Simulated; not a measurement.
## Electronic structure of H10O3Si4 in real space

| atom | x (Å) | y (Å) | z (Å) |
| --- | --- | --- | --- |
| Si | 0.0155 | 0.0783 | 0.0307 |
| O | -0.9619 | 0.9748 | 0.9914 |
| Si | -2.4910 | 1.0794 | 1.6226 |
| O | -0.6272 | -1.4154 | -0.1644 |
| Si | -0.2692 | -3.0329 | -0.2149 |
| O | 1.4964 | -0.0470 | 0.7186 |
| Si | 2.5012 | 0.6036 | 1.8651 |
| H | 0.1420 | 0.7350 | -1.2905 |
| H | -2.8166 | -0.1474 | 2.4116 |
| H | -2.5245 | 2.2745 | 2.5147 |
| H | -3.4945 | 1.2416 | 0.5265 |
| H | 0.3868 | -3.4638 | 1.0569 |
| H | -1.5546 | -3.7691 | -0.3919 |
| H | 0.6408 | -3.3270 | -1.3639 |
| H | 3.7485 | -0.2146 | 1.8813 |
| H | 1.8547 | 0.5623 | 3.2119 |
| H | 2.8332 | 2.0197 | 1.5202 |

These are results of an electronic-structure code, DFT PBE, Gaussian basis def2-TZVP, not measurements.

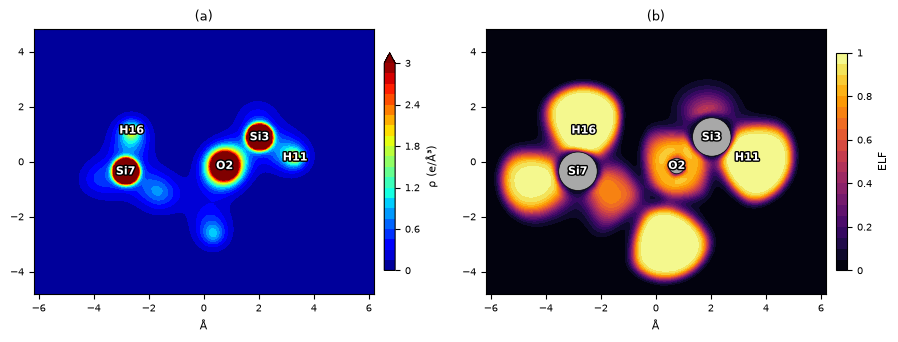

Figure 1. (a) electron density; (b) ELF on the plane of atoms O2, Si3 and H11. Grey discs cover the atomic cores in the ELF map.

> Describe what can be read from this map.

The plane passes through O, Si and H nuclei. Si–O (1.66 Å): ρ is about 1.1 e/Å³ halfway; the ELF peaks at about 0.85 between the atoms (a shared but strongly polarised pair). Si–H (1.49 Å): ρ is about 0.81 e/Å³ halfway; the ELF climbs to about 1 towards the hydrogen, as it does in any bond to H.

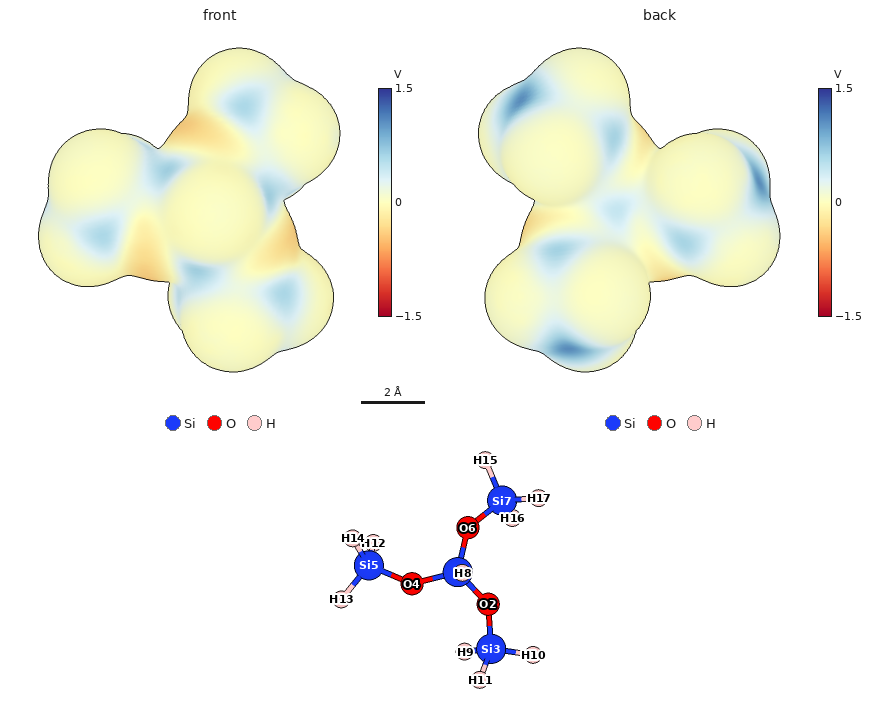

Figure 2. The molecular electrostatic potential painted on the density surface at 0.001 e/bohr³, seen from the front and from behind; the colour scale runs from red (negative) to blue (positive). The bare structure is drawn below in the same view.

> Describe the electrostatic potential map.

The most negative region (about −0.4 V, or −9 kcal/mol for a unit charge) lies over O2, O4 and O6, the most positive (about +1.0 V, or +23 kcal/mol for a unit charge) over Si3, Si5 and Si7.

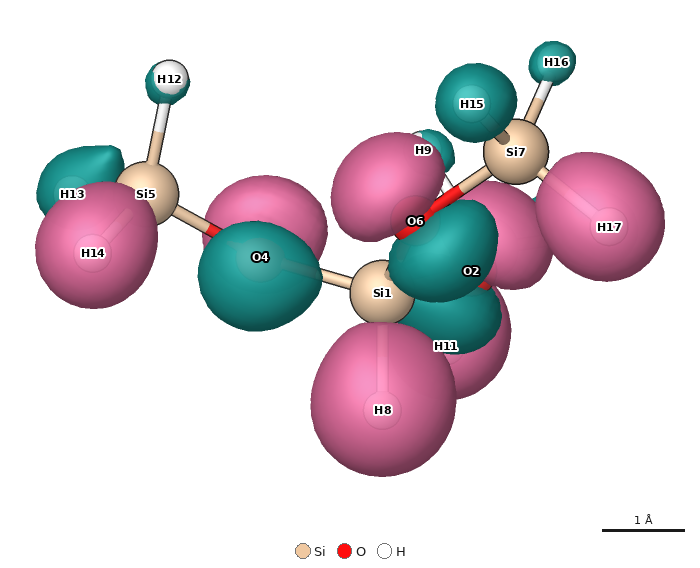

Figure 3. One frontier orbital at ±0.1 Å⁻³ᐟ² (teal and pink are the two phases), seen from one side.

> Which orbital is it: HOMO or LUMO?

The HOMO, at −7.35 eV. It lies mainly on O2 (about 15 %), O4 (about 15 %), O6 (about 15 %), H8 (about 10 %) and Si1 (about 10 %).

Time and hardware: the PBE relaxation behind this (17 atoms in its input) needed 9.6 min (wall time) on 4 threads of AMD EPYC 7571, with a peak memory of 0.59 GiB. The command was `dft run input.yaml --threads 4 --pin off --max-ram 8192MiB --backend cpu --events-out ev --progress --plain --runs-dir out`. The host was shared, so the time is rough. The program was a development build.
